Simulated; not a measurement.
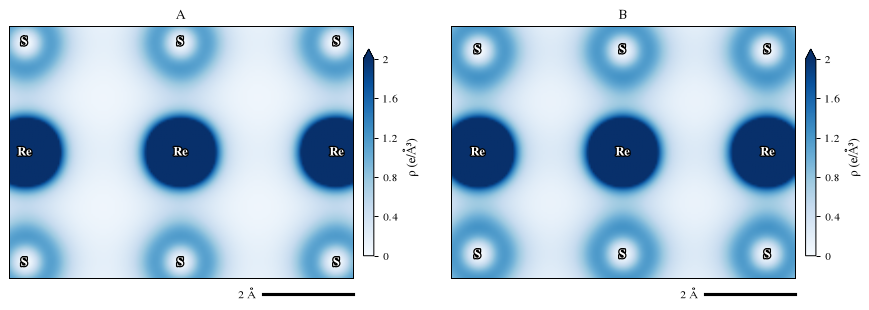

ReS. The valence pseudo-density of two cells that differ in size, on the (11̄0) plane of each (indices in the axes of the calculation cell), at one length scale and on one colour scale; one has 11.9 and the other 14.9 Å³ an atom.

Space group Fm-3m; started from the rock salt prototype, which need not be the ambient phase.

Computed with an electronic-structure code, DFT PBE, scalar-relativistic, plane waves, PAW.

### Which is the denser cell? Describe the effect of the change.

Panel B is the smaller cell, by 20 % in volume. From the larger cell to the smaller, the shortest Re–S contact goes from 2.46 to 2.29 Å, and the density at its midpoint from 0.53 to 0.74 e/Å³; the pressure goes from 0.9 to 75 GPa; the largest moment (Re) goes from 0.5 to 0.0 μB.

Time and hardware: of two timed runs behind this (PBE single point; inputs of 4 atoms), the shorter needed 32 s of wall time and the longer 86 s, on one thread of Arm Neoverse V1. The hosts were shared with other jobs. The program was a development build.
